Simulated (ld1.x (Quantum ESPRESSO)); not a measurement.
# Zn: variants of one PAW potential

Aim: generate and test one potential in full, then change one design choice at a time and see what happens to hardness, ghosts and transferability.

Program: ld1.x (Quantum ESPRESSO) 7.5. Reference atom: LDA (PZ), non-relativistic, spherical and spin-unpolarised. All values are calculated.

## 1. The design

Typed settings, in words:

```json
{
 "element": "zinc (Zn, Z = 30)",
 "type": "PAW",
 "frozen core": "[Ar]",
 "valence charge": "12",
 "reference configuration": "3d10 4s2 4p0",
 "partial waves": "4s (bound): rcut 2.05, rcutus 2.15 bohr; 4s channel at 0.15 Ry: rcut 2.05, rcutus 2.15 bohr; 4p (bound, empty): rcut 2.45, rcutus 2.90 bohr; 4p channel at 2.35 Ry: rcut 2.45, rcutus 2.90 bohr; 3d (bound): rcut 1.00, rcutus 1.20 bohr; 3d channel at 1.15 Ry: rcut 1.00, rcutus 1.20 bohr",
 "local potential": "all-electron potential smoothed inside 0.95 bohr (lloc = -1)",
 "core correction": "Bessel-smoothed model core inside 0.95 bohr",
 "augmentation charge": "GAUSS, radius 0.75 bohr"
}
```

The nodes and maxima of the atom's own shells, from an earlier all-electron run, set the scale for the radii.

All-electron outer shells of the reference configuration (LDA (PZ), non-relativistic, ld1.x):

```
shell  level (eV)  outermost node (bohr)  outermost maximum (bohr)
   3s     -124.43                   0.28                      0.60
   3p      -82.23                   0.25                      0.60
   3d      -10.85                      –                      0.56
   4s       -6.07                   0.86                      2.11
   4p       -1.28                   0.93                      3.04
```

## 2. Generation of the first potential

Input file Zn.in:

```
 &input
   title='Zn', zed=30., rel=0, dft='PZ', iswitch=3,
   config='[Ar] 3d10 4s2 4p0',
   nld=3, rlderiv=3.15, eminld=-3.0, emaxld=5.0, deld=0.02
 /
 &inputp
   pseudotype=3, lpaw=.true., tm=.true., lloc=-1, rcloc=0.95,
   nlcc=.true., new_core_ps=.true., rcore=0.95,
   which_augfun='GAUSS', rmatch_augfun=0.75,
   file_pseudopw='Zn.UPF', file_wfcaegen='ae.wfc', file_wfcncgen='nc.wfc', file_beta='beta', file_chi='chi', file_wfcusgen='us.wfc'
 /
6
4S  1  0   2.00   0.00  2.05  2.15  0.0
4S  1  0   0.00   0.15  2.05  2.15  0.0
4P  2  1   0.00   0.00  2.45  2.90  0.0
4P  2  1   0.00   2.35  2.45  2.90  0.0
3D  3  2  10.00   0.00  1.00  1.20  0.0
3D  3  2   0.00   1.15  1.00  1.20  0.0
 &test
   configts(1)='3d10 4s2 4p0'
 /
```

Command:

```sh
ld1.x < Zn.in > Zn.out
```

What the program wrote to Zn.out (without the banner and most projector matrices):

```text
     Program LD1 v.7.5
     --------------------------- All-electron run ----------------------------

     Zn

     atomic number is 30.00
     dft =PZ   lsd =0 sic =0 latt =0  beta=0.20 tr2=1.0E-14
     Exchange-correlation= PZ
                           (   1   1   0   0   0   0   0)
     mesh =1201 r(mesh) =  99.36527 a.u. xmin = -7.00 dx = 0.01250
     1 Ry =  13.60569312 eV

     n l     nl                  e(Ry)          e(Ha)          e(eV)
     1 0     1S 1( 2.00)      -689.9411      -344.9706     -9387.1275
     2 0     2S 1( 2.00)       -83.0632       -41.5316     -1130.1326
     2 1     2P 1( 6.00)       -73.2982       -36.6491      -997.2731
     3 0     3S 1( 2.00)        -9.1455        -4.5728      -124.4311
     3 1     3P 1( 6.00)        -6.0441        -3.0221       -82.2348
     3 2     3D 1(10.00)        -0.7973        -0.3987       -10.8485
     4 0     4S 1( 2.00)        -0.4459        -0.2230        -6.0671
     4 1     4P 1( 0.00)        -0.0941        -0.0470        -1.2797

     final scf error:  5.8E-16 reached in  23 iterations

     Etot =   -3553.114855 Ry,   -1776.557428 Ha,  -48342.590353 eV

     Ekin =    3549.397995 Ry,    1774.698997 Ha,   48292.019885 eV
     Encl =   -8514.315114 Ry,   -4257.157557 Ha, -115843.158599 eV
     Eh   =    1548.084084 Ry,     774.042042 Ha,   21062.756975 eV
     Exc  =    -136.281819 Ry,     -68.140910 Ha,   -1854.208614 eV

     normalization and overlap integrals

     s(1S/1S) =  1.000000  <r> =   0.0512  <r2> =    0.0035  r(max) =   0.0338
     s(2S/2S) =  1.000000  <r> =   0.2302  <r2> =    0.0624  r(max) =   0.1918
     s(2P/2P) =  1.000000  <r> =   0.1999  <r2> =    0.0489  r(max) =   0.1532
     s(3S/3S) =  1.000000  <r> =   0.6930  <r2> =    0.5555  r(max) =   0.5983
     s(3P/3P) =  1.000000  <r> =   0.7188  <r2> =    0.6113  r(max) =   0.5983
     s(3D/3D) =  1.000000  <r> =   0.9056  <r2> =    1.1147  r(max) =   0.5620
     s(4S/4S) =  1.000000  <r> =   2.6768  <r2> =    8.4079  r(max) =   2.1145
     s(4P/4P) =  1.000000  <r> =   4.1445  <r2> =   21.0272  r(max) =   3.0383

     ------------------------ End of All-electron run ------------------------

     --------------------- Generating PAW atomic setup --------------------

      Generating local potential from pseudized AE potential:
      Matching radius rcloc =   0.9500

      Local pseudo, rcloc= 0.950 Estimated cut-off energy=    27.56 Ry

      Computing core charge for nlcc:

       r > 0.95 : true rho core
      Core charge pseudized with two Bessel functions
      Integrated core pseudo-charge :   9.96
      Wfc-us  4S rcutus= 2.168  Estimated cut-off energy=     9.51 Ry
      Wfc-us  4S rcutus= 2.168  Estimated cut-off energy=    10.56 Ry
      Wfc-us  4P rcutus= 2.926  Estimated cut-off energy=     8.70 Ry
      Wfc-us  4P rcutus= 2.926  Estimated cut-off energy=    17.98 Ry
      Wfc-us  3D rcutus= 1.190  Estimated cut-off energy=    81.85 Ry
      Wfc-us  3D rcutus= 1.190  Estimated cut-off energy=   113.54 Ry

     Required augmentation: GAUSS   radius:    0.750000
     Message from routine us2paw:
     GAUSS augmentation functions are ususally harder than BESSEL; use BESSEL instead unless you have discontinuity in local potential

     Estimated PAW energy = -237.617741 Ryd

     The PAW screened D coefficients
     1.43996     1.33494     0.00000     0.00000     0.00000     0.00000
     1.33494     1.23916     0.00000     0.00000     0.00000     0.00000
     0.00000     0.00000     0.19399     0.38859     0.00000     0.00000
     0.00000     0.00000     0.38859     0.80206     0.00000     0.00000
     0.00000     0.00000     0.00000     0.00000    -2.01276    -1.08541
     0.00000     0.00000     0.00000     0.00000    -1.08541    -0.60198

     The PAW descreened D coefficients (US)
    -2.83914    -2.61028     0.00000     0.00000     0.00000     0.00000
    -2.61028    -2.40115     0.00000     0.00000     0.00000     0.00000
     0.00000     0.00000    -1.11257    -2.04698     0.00000     0.00000
     0.00000     0.00000    -2.04698    -4.32235     0.00000     0.00000
     0.00000     0.00000     0.00000     0.00000    10.81198     7.05062
     0.00000     0.00000     0.00000     0.00000     7.05062     4.59826

     ------------------- End of pseudopotential generation -------------------

     [... the all-electron block is printed once more ...]


     Computing logarithmic derivative in   3.13482
     Computing logarithmic derivative in   3.13482
     Computing the partial wave expansion
     R is outside the sphere for l=    0 j= 0.00
     R is outside the sphere for l=    0 j= 0.00
     R is outside the sphere for l=    1 j= 0.00
     R is outside the sphere for l=    1 j= 0.00
     R is outside the sphere for l=    2 j= 0.00
     R is outside the sphere for l=    2 j= 0.00

     ---------------------- Testing the pseudopotential ----------------------

     Zn

     atomic number is 30.00   valence charge is 12.00
     dft = SLA  PZ   NOGX NOGC   lsd =0 sic =0 latt =0  beta=0.20 tr2=1.0E-14
     mesh =1201 r(mesh) =  99.36527 xmin = -7.00 dx = 0.01250

     n l     nl             e AE (Ry)        e PS (Ry)    De AE-PS (Ry)
     3 2     3D   1(10.00)       -0.79735       -0.79735       -0.00000
     1 0     4S   1( 2.00)       -0.44592       -0.44592       -0.00000
     2 1     4P   1( 0.00)       -0.09405       -0.09405       -0.00000

     eps = 6.1E-15  iter =  4

     Etot =   -3553.114855 Ry,   -1776.557428 Ha,  -48342.590353 eV
     Etotps =  -237.617741 Ry,    -118.808870 Ha,   -3232.954060 eV

     Ekin =     228.647039 Ry,     114.323520 Ha,    3110.901449 eV
     Encl =    -453.353655 Ry,    -226.676828 Ha,   -6168.190711 eV
     Ehrt =     123.370696 Ry,      61.685348 Ha,    1678.543830 eV
     Ecxc =    -136.281821 Ry,     -68.140910 Ha,   -1854.208628 eV
     (Ecc =     -21.927591 Ry,     -10.963795 Ha,    -298.340068 eV)

     ---------------------- End of pseudopotential test ----------------------
```

Wall time 4.7 s (1 thread, shared host). (Generation and the later configuration tests together.)

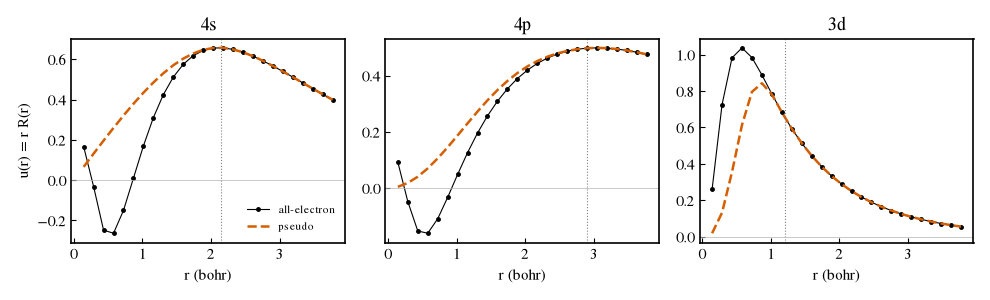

Bound waves of the atom and their pseudo partners (4s, 4p, 3d), with the matching radii dotted. The curves join 26 sampled radii, too few to resolve the innermost nodes.

## 3. Transferability test

Input file Zn.test.in:

```
 &input
   title='Zn', zed=30., rel=0, dft='PZ', iswitch=2,
   config='[Ar] 3d10 4s2 4p0'
 /
 &test
   file_pseudo='Zn.UPF', nconf=10,
   configts(1)='3d10 4s2 4p0',
   configts(2)='3d10 4s1 4p0',
   configts(3)='3d10 4s0 4p0',
   configts(4)='3d9 4s0 4p0',
   configts(5)='3d10 4s1 4p1',
   configts(6)='3d10 4s0 4p1',
   configts(7)='3d8 4s0 4p0',
   configts(8)='3d10 4s1.5 4p0',
   configts(9)='3d10 4s1 4p0', lsdts(9)=1,
   configts(10)='3d9 4s0 4p0', lsdts(10)=1
 /
```

Command:

```sh
ld1.x < Zn.test.in > Zn.test.out
```

Zn.test.out, the pseudopotential blocks, each with the warnings that came before it:

```text
     ---------------------- Testing the pseudopotential ----------------------

     Zn

     atomic number is 30.00   valence charge is 12.00
     dft =SLA  PZ   NOGX NOGC   lsd =0 sic =0 latt =0  beta=0.20 tr2=1.0E-14
     mesh =1201 r(mesh) =  99.36527 xmin = -7.00 dx = 0.01250

     n l     nl             e AE (Ry)        e PS (Ry)    De AE-PS (Ry)
     3 2     3D   1(10.00)       -0.79735       -0.79735       -0.00000
     1 0     4S   1( 2.00)       -0.44592       -0.44592       -0.00000
     2 1     4P   1( 0.00)       -0.09405       -0.09405       -0.00000

     eps = 6.1E-15  iter =  4

     Etot =   -3553.114855 Ry,   -1776.557428 Ha,  -48342.590353 eV
     Etotps =  -237.617741 Ry,    -118.808870 Ha,   -3232.954060 eV

     Ekin =     228.647039 Ry,     114.323520 Ha,    3110.901449 eV
     Encl =    -453.353655 Ry,    -226.676828 Ha,   -6168.190711 eV
     Ehrt =     123.370696 Ry,      61.685348 Ha,    1678.543830 eV
     Ecxc =    -136.281821 Ry,     -68.140910 Ha,   -1854.208628 eV
     (Ecc =     -21.927591 Ry,     -10.963795 Ha,    -298.340068 eV)

     ---------------------- End of pseudopotential test ----------------------

     ---------------------- Testing the pseudopotential ----------------------

     Zn

     [...]
     n l     nl             e AE (Ry)        e PS (Ry)    De AE-PS (Ry)
     3 2     3D   1(10.00)       -1.50240       -1.50254        0.00014
     1 0     4S   1( 1.00)       -1.03277       -1.03202       -0.00075
     2 1     4P   1( 0.00)       -0.58630       -0.58535       -0.00095

     eps = 6.3E-15  iter = 13

     Etot =   -3552.382463 Ry,   -1776.191231 Ha,  -48332.625641 eV
     Etotps =  -236.885620 Ry,    -118.442810 Ha,   -3222.993046 eV
     dEtot_ae =       0.732393 Ry
     dEtot_ps =       0.732121 Ry,   Delta E=       0.000272 Ry

     [...]
     ---------------------- End of pseudopotential test ----------------------

     ---------------------- Testing the pseudopotential ----------------------

     Zn

     [...]
     n l     nl             e AE (Ry)        e PS (Ry)    De AE-PS (Ry)
     3 2     3D   1(10.00)       -2.31116       -2.31203        0.00087
     1 0     4S   1( 0.00)       -1.67439       -1.67052       -0.00386
     2 1     4P   1( 0.00)       -1.14396       -1.13953       -0.00443

     eps = 5.9E-15  iter = 12

     Etot =   -3551.030267 Ry,   -1775.515134 Ha,  -48314.228089 eV
     Etotps =  -235.535404 Ry,    -117.767702 Ha,   -3204.622428 eV
     dEtot_ae =       2.084588 Ry
     dEtot_ps =       2.082337 Ry,   Delta E=       0.002251 Ry

     [...]
     ---------------------- End of pseudopotential test ----------------------

     ---------------------- Testing the pseudopotential ----------------------

     Zn

     [...]
     n l     nl             e AE (Ry)        e PS (Ry)    De AE-PS (Ry)
     3 2     3D   1( 9.00)       -3.77820       -3.81340        0.03520  !
     1 0     4S   1( 0.00)       -2.58025       -2.58283        0.00258
     2 1     4P   1( 0.00)       -1.94352       -1.95709        0.01357  !

     eps = 3.4E-15  iter =  8

     Etot =   -3548.003838 Ry,   -1774.001919 Ha,  -48273.051415 eV
     Etotps =  -232.493625 Ry,    -116.246812 Ha,   -3163.236914 eV
     dEtot_ae =       5.111018 Ry
     dEtot_ps =       5.124116 Ry,   Delta E=      -0.013098 Ry

     [...]
     ---------------------- End of pseudopotential test ----------------------

     ---------------------- Testing the pseudopotential ----------------------

     Zn

     [...]
     n l     nl             e AE (Ry)        e PS (Ry)    De AE-PS (Ry)
     3 2     3D   1(10.00)       -0.95126       -0.95084       -0.00042
     1 0     4S   1( 1.00)       -0.54496       -0.54500        0.00004
     2 1     4P   1( 1.00)       -0.16635       -0.16632       -0.00003

     eps = 3.4E-15  iter = 10

     Etot =   -3552.749953 Ry,   -1776.374976 Ha,  -48337.625601 eV
     Etotps =  -237.252783 Ry,    -118.626392 Ha,   -3227.988562 eV
     dEtot_ae =       0.364903 Ry
     dEtot_ps =       0.364957 Ry,   Delta E=      -0.000055 Ry

     [...]
     ---------------------- End of pseudopotential test ----------------------

     ---------------------- Testing the pseudopotential ----------------------

     Zn

     [...]
     n l     nl             e AE (Ry)        e PS (Ry)    De AE-PS (Ry)
     3 2     3D   1(10.00)       -1.62722       -1.62782        0.00060
     1 0     4S   1( 0.00)       -1.11112       -1.11029       -0.00083
     2 1     4P   1( 1.00)       -0.65364       -0.65301       -0.00063

     eps = 7.8E-16  iter = 12

     Etot =   -3551.931028 Ry,   -1775.965514 Ha,  -48326.483563 eV
     Etotps =  -236.434134 Ry,    -118.217067 Ha,   -3216.850271 eV
     dEtot_ae =       1.183827 Ry
     dEtot_ps =       1.183607 Ry,   Delta E=       0.000221 Ry

     [...]
     ---------------------- End of pseudopotential test ----------------------

     Warning: n=2, l=1 expected 0 nodes, found 1
     ---------------------- Testing the pseudopotential ----------------------

     Zn

     [...]
     n l     nl             e AE (Ry)        e PS (Ry)    De AE-PS (Ry)
     3 2     3D   1( 8.00)       -5.44755       -5.55308        0.10554  !
     1 0     4S   1( 0.00)       -3.59189       -3.61482        0.02293  !
     2 1     4P   1( 0.00)       -2.86117       -2.86117        0.00000

     eps = 1.0E-15  iter =  9

     Etot =   -3543.406620 Ry,   -1771.703310 Ha,  -48210.503082 eV
     Etotps =  -227.829277 Ry,    -113.914639 Ha,   -3099.775233 eV
     dEtot_ae =       9.708235 Ry
     dEtot_ps =       9.788463 Ry,   Delta E=      -0.080228 Ry

     [...]
     ---------------------- End of pseudopotential test ----------------------

     ---------------------- Testing the pseudopotential ----------------------

     Zn

     [...]
     n l     nl             e AE (Ry)        e PS (Ry)    De AE-PS (Ry)
     3 2     3D   1(10.00)       -1.13452       -1.13454        0.00003
     1 0     4S   1( 1.50)       -0.72893       -0.72871       -0.00022
     2 1     4P   1( 0.00)       -0.32634       -0.32605       -0.00029

     eps = 2.3E-15  iter = 11

     Etot =   -3552.822142 Ry,   -1776.411071 Ha,  -48338.607790 eV
     Etotps =  -237.325075 Ry,    -118.662537 Ha,   -3228.972138 eV
     dEtot_ae =       0.292713 Ry
     dEtot_ps =       0.292666 Ry,   Delta E=       0.000047 Ry

     [...]
     ---------------------- End of pseudopotential test ----------------------

     ---------------------- Testing the pseudopotential ----------------------

     Zn

     [...]
     n l     nl             e AE (Ry)        e PS (Ry)    De AE-PS (Ry)
     3 2     3D   1( 5.00)       -1.50492       -1.50516        0.00024
     1 0     4S   1( 1.00)       -1.06326       -1.06255       -0.00071
     2 1     4P   1( 0.00)       -0.61258       -0.61183       -0.00075
     3 2     3D   2( 5.00)       -1.49152       -1.49147       -0.00005
     1 0     4S   2( 0.00)       -0.98695       -0.98614       -0.00081
     2 1     4P   2( 0.00)       -0.54445       -0.54324       -0.00122

     eps = 4.4E-15  iter = 11

     Etot =   -3552.400769 Ry,   -1776.200384 Ha,  -48332.874709 eV
     Etotps =  -236.903948 Ry,    -118.451974 Ha,   -3223.242411 eV
     dEtot_ae =       0.714087 Ry
     dEtot_ps =       0.713793 Ry,   Delta E=       0.000294 Ry

     [...]
     ---------------------- End of pseudopotential test ----------------------

     ---------------------- Testing the pseudopotential ----------------------

     Zn

     [...]
     n l     nl             e AE (Ry)        e PS (Ry)    De AE-PS (Ry)
     3 2     3D   1( 5.00)       -3.81652       -3.85159        0.03507  !
     1 0     4S   1( 0.00)       -2.59031       -2.59304        0.00273
     2 1     4P   1( 0.00)       -1.95098       -1.96889        0.01792  !
     3 2     3D   2( 4.00)       -3.73622       -3.77125        0.03502  !
     1 0     4S   2( 0.00)       -2.56927       -2.57170        0.00243
     2 1     4P   2( 0.00)       -1.93534       -1.94530        0.00996  !

     eps = 1.6E-17  iter =  9

     Etot =   -3548.023908 Ry,   -1774.011954 Ha,  -48273.324485 eV
     Etotps =  -232.513707 Ry,    -116.256853 Ha,   -3163.510143 eV
     dEtot_ae =       5.090947 Ry
     dEtot_ps =       5.104034 Ry,   Delta E=      -0.013086 Ry

     [...]
     ---------------------- End of pseudopotential test ----------------------
```

Energies count from the reference configuration 3d10 4s2 4p0; the error is all-electron less pseudo. Spin-polarised rows fill open shells by Hund's rule and count from the unpolarised reference. A star marks tests that logged a warning. The frozen-core shift comes from a second all-electron run, not shown, with the core orbitals held at their reference shape; it is that run's ΔE less the relaxed one.

| valence configuration | charge | ΔE all-electron (eV) | error AE − PS (meV) | frozen-core shift (meV) |
| --- | --- | --- | --- | --- |
| 3d10 4s1 4p0 | +1 | 9.965 | +3.7 | +1.0 |
| 3d10 4s0 4p0 | +2 | 28.362 | +31 | +5.6 |
| 3d9 4s0 4p0 | +3 | 69.539 | -178 | +174 |
| 3d10 4s1 4p1 | 0 | 4.965 | -0.7 | +0.3 |
| 3d10 4s0 4p1 | +1 | 16.107 | +3.0 | +2.3 |
| 3d8 4s0 4p0 * | +4 | 132.087 | -1092 | +1026 |
| 3d10 4s1.5 4p0 | +0.5 | 3.983 | +0.6 | +0.2 |
| 3d10 4s1 4p0 (spin-polarised) | +1 | 9.716 | +4.0 | +1.5 |
| 3d9 4s0 4p0 (spin-polarised) | +3 | 69.266 | -178 | +174 |

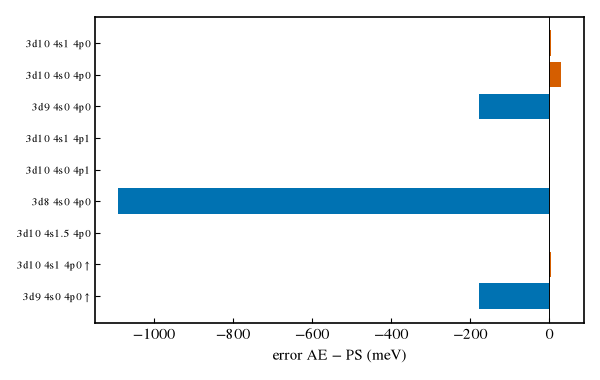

Error of the potential in each test configuration; ↑ marks spin-polarised tests.

## 4. Logarithmic derivatives

Taken from the files of the generation run. The phase is arctan(r·u′/u) with u = r·R, unwrapped, with energies in Ry. A pole is an energy at which the radial function vanishes at the test radius. The pseudo phase is shifted by a multiple of π to meet the all-electron one at the reference energy. Levels narrower than the energy grid can be missing from the poles. The last column is the largest difference on the grid between −1 and +1 Ry.

| channel | radius (bohr) | reference (Ry) | poles AE | poles PS | window around the reference with phases within 0.05 rad (Ry) | largest difference near zero (rad) |
| --- | --- | --- | --- | --- | --- | --- |
| s | 3.13 | -0.45 | 0.20 | 0.20 | the whole range | 0.000 |
| p | 3.13 | -0.09 | 1.00 | 1.00, 2.99 | below 2.9 | 0.001 |
| d | 3.13 | -0.80 | -0.78, 2.51 | -0.78, 2.51 | the whole range | 0.000 |

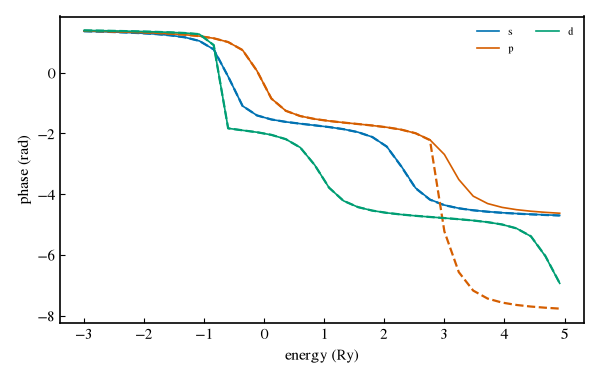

Phases by channel: all-electron solid, pseudo dashed.

## 5. Cutoff and ghost test in a Bessel basis

A separate test, outside the generator: the pseudo-atom's Hamiltonian at the reference potential is diagonalised in spherical Bessel functions j_l(qr) that vanish at 20 bohr, with q² up to the cutoff.

All-electron valence levels (Ry): 4s -0.4459, 4p -0.0940, 3d -0.7974. The lowest levels of each channel (Ry) by cutoff; the last column sums, over occupied levels, occupation times the distance from the level at 400 Ry. A positive value at high cutoff is not a bound level.

```
cutoff (Ry)      s #1     s #2     p #1     d #1    f #1  Σ f·Δε (mRy)
          8   -0.4458   0.0080  -0.0940   0.0667  0.1152        8641.1
         21  -16.8142  -0.4459  -0.0940   0.0634  0.1152        8608.0
         40  -35.3870  -0.4459  -0.0940  -0.5772  0.1152        2201.4
         70  -38.8856  -0.4459  -0.0940  -0.7947  0.1152          27.1
        100  -39.0822  -0.4459  -0.0940  -0.7965  0.1152           8.7
        110  -39.0921  -0.4459  -0.0940  -0.7969  0.1152           5.1
        160  -39.1021  -0.4459  -0.0940  -0.7973  0.1152           1.0
        200  -39.1025  -0.4459  -0.0940  -0.7974  0.1152           0.2
        400  -39.1025  -0.4459  -0.0940  -0.7974  0.1152           0.0
```

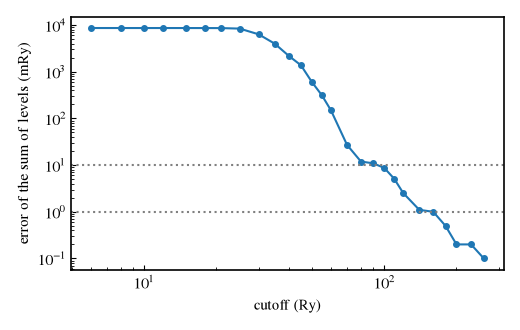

Occupation-weighted error of the valence levels against the cutoff; the dotted lines mark 10 and 1 mRy.

The sum stays within 10 mRy from 100 Ry and within 1 mRy from 160 Ry. The sum leaves out empty levels, which can need more. Ghost test: ghost state, bound below the all-electron valence or empty levels of the same l: s at -532.0 eV.

(Part 1 of 2 ends here.)
